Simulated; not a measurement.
# Bands of PtTe₂ along high-symmetry lines by PBE and HSE06

A single layer of PtTe₂ with a hexagonal cell, 2.8 Å from its lowest to its highest nuclei, a = 4.027 Å in the plane. The same cell and path were run with PBE and HSE06. Each set has its zero at its own valence-band top.

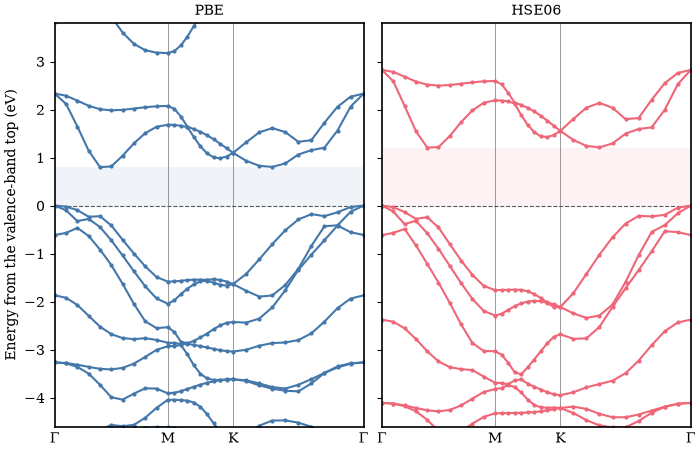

| functional | gap on the path (eV) | smallest vertical gap (eV) | valence top | conduction bottom |
| --- | --- | --- | --- | --- |
| PBE | 0.80 | 1.02 | Γ | between Γ and M (about 40 % of the way from Γ) |
| HSE06 | 1.21 | 1.45 | Γ | between Γ and M (about 40 % of the way from Γ) |

HSE06 gives the widest gap on this path, 1.21 eV, and PBE the narrowest, 0.80 eV: 0.41 eV apart. Both band edges stay at the same points. Spin–orbit coupling is left out.

Values given without a source come from calculations.

Run times and hardware (SCF and bands, Te2Pt, 3 atoms, k-mesh 6×6×1, cutoff 420 eV), all on 12 threads of Arm Neoverse V2, shared host:

| level | wall time |
| --- | --- |
| PBE | 24 s |
| HSE06 | 3 min |
